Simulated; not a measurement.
# A free sheet of MoSeS: levels at named points

How do gap and band edges of a free sheet of MoSeS move from rung to rung, and at what price?

Computed with an electronic-structure code (DFT PBE+D3(BJ), scalar-relativistic, plane waves, PAW, unless a step's input says otherwise).

That is the level of the relaxation; later steps name their own.

## Step 1: The structure to begin with

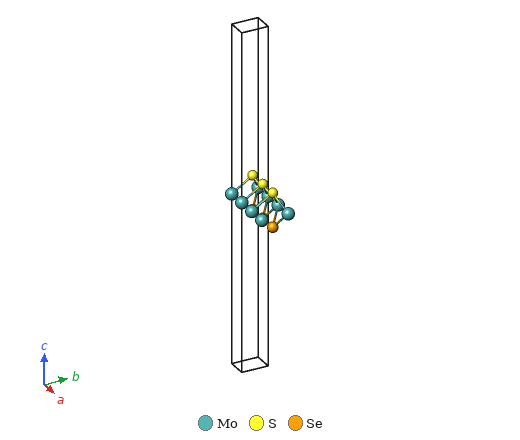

Start, viewed slightly off an axis; molybdenum teal, sulfur yellow, selenium orange. 3×1×1 cells are drawn. Atoms on the faces are drawn again on the opposite ones.

Structure file:

```xyz
3
Lattice="3.4394 0.0000 0.0000 -1.7197 2.9786 0.0000 0.0000 0.0000 32.0000" Properties=species:S:1:pos:R:3 pbc="T T T"
Mo    0.0000    0.0000   16.0000
S     0.0000    1.9857   17.6145
Se    0.0000    1.9857   14.3855
```

## Step 2: Probe: one point at the start

Contents of input.yaml:

```yaml
crystal:
  lattice:
    - [3.43941824, 0.0, 0.0]
    - [-1.71970912, 2.9786235701, 0.0]
    - [0.0, 0.0, 32.0]
  atoms:
    - { symbol: Mo, position: [0.0, 0.0, 0.5], spin: 1.0 }
    - { symbol: S, position: [0.3333333333, 0.6666666667, 0.5504531375] }
    - { symbol: Se, position: [0.3333333333, 0.6666666667, 0.4495468625] }
  periodic: [true, true, false]
basis:
  ecutwfc: 420
kpoints:
  mp_grid: { grid: [6, 6, 1] }
hamiltonian:
  xc: pbe
  dispersion: d3bj
scf:
  occupations: { method: gaussian, width: 0.1 }
  lower_state_search: "off"
output:
  forces: true
  stress: true
  eigenvalues: true
  populations: true
magnetization:
  spin_polarized: true
```

Run with:

```sh
$ dft run input.yaml --threads 1 --pin off --max-ram 2560MiB --backend cpu --events-out ev --progress --plain --runs-dir out
```

What it wrote, shortened:

```text
Warning: RAYON_NUM_THREADS=1 ignored (pool sized by the plan → 1); use --threads N
[...]
Pseudopotentials: kind: paw
Pseudopotential: Mo, paw, valence charge 14, recommended cutoff 420 eV (normal), Mo.paw
Pseudopotential: S, paw, valence charge 6, recommended cutoff 420 eV (normal), S.paw
Pseudopotential: Se, paw, valence charge 16, recommended cutoff 420 eV (normal), Se.paw
Functional definition: PBE
[...]
Crystal: 3 atoms, lattice volume = 327.831 Å³
Basis set: ecut = 420 eV, 6347 PW (Γ), exchange–correlation on 48×48×432 points (8 copies of the dense FFT grid, shifted against one another)
Bands: 23, of which v1, the nominal top of the filled ones, is band 18 counted from 1 (17 counted from 0)
Symmetry: 6 space group operations
Space group: P3m1 (ITA 156), of the structure as read, at distance tolerance 6.9e-5 Å
[...]
WARN: the starting moments were not kept: the SCF closed with an absolute magnetisation of 4.1e-6 μB, where they sum to 1 μB in size (1 site). That is at most 0.1 of that sum. Measured as dr2_m measures the in/out step, that magnetisation stands 1.7e-12 eV from none, at or under the [...]
Per-site moments (μB) at R_I (Å): [(-5.770426975981809e-7, 1.05569467509795), (-7.29460424592473e-7, 1.05569467509795), (8.726001226385688e-7, 1.05569467509795)]
Free energy (F): -11329.979329 eV
[...]
E sigma→0 (E₀):  -11329.979329 eV
Fermi energy:    -5.150909 eV
[...]
--- Forces (eV/Å), atoms counted from 1 ---
  atom   1  Mo     0.00000000     0.00000000     1.87503488
  atom   2  S      0.00000000    -0.00000000    -1.82621598
  atom   3  Se     0.00000000    -0.00000000    -0.04881906
[...]
--- 2D stress c σ (N/m, compression-positive) ---
       -9.220927       0.000000       0.000000
        0.000000      -9.220927       0.000000
        0.000000       0.000000       0.000000
  P = ½ c Tr σ = -9.2209 N/m
--- Band table (eV; the first three rows and the last of 14) ---
[... band rows left out ...]
[...]
--- Löwdin populations: 3 sites ---
  site symbol       q [e]    m [muB]
     0     Mo     13.6135    -0.0000
     1      S      6.1489    -0.0000
     2     Se     16.0628     0.0000
  spilling = 0.004857 (of n_electrons = 36.000000)
```

It took 25 s on 1 thread of Intel Xeon at 2.70GHz, shared host; peak memory 0.55 GiB.

Site by site:

```
atom  Löwdin electrons
 Mo1             13.61
  S2              6.15
 Se3             16.06
```

The Löwdin counts miss 0.17 of the 36 electrons, which the atomic orbitals do not span, so they are no charges.

From the probe: largest force 1.88 eV/Å, gap on this mesh 0.88 eV. Stress or forces are large, so a loose relaxation on a coarse mesh comes first.

(Part 1 of 3 ends here.)
